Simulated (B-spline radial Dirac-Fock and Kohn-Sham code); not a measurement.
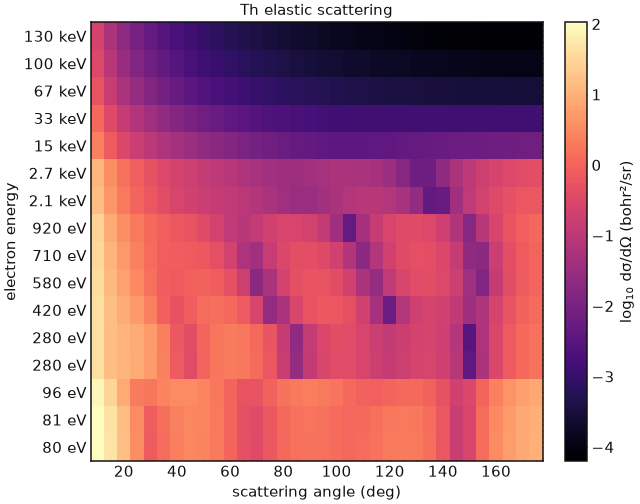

A map of the differential cross section for elastic electron scattering over angle and energy (one row an energy, not to scale). Species: atomic Th. Level of theory: Dirac partial waves in the static Dirac–Fock field with Furness–McCarthy exchange, no polarisation or absorption; calculated with a radial B-spline solver.

Question: At which energies and angles does the cross section have minima?

Answer: The deepest dip lies at 280 eV and 150° (0.0030 bohr²/sr). Marked minima (at least 40 % below the values at larger angles) show at 80 eV (30°, 70°, 105° and 145°); 96 eV (30°, 65°, 115° and 145°); 280 eV (45°, 85°, 120° and 150°); 420 eV (40°, 75°, 120° and 150°); 580 eV (70°, 115° and 155°), and at further energies up to 15 keV; above that any minima are shallower. At 90° the cross section goes from 1.6 bohr²/sr at 80 eV to 2.0 × 10⁻⁴ at 130 keV. The model is rough under about 200 eV.
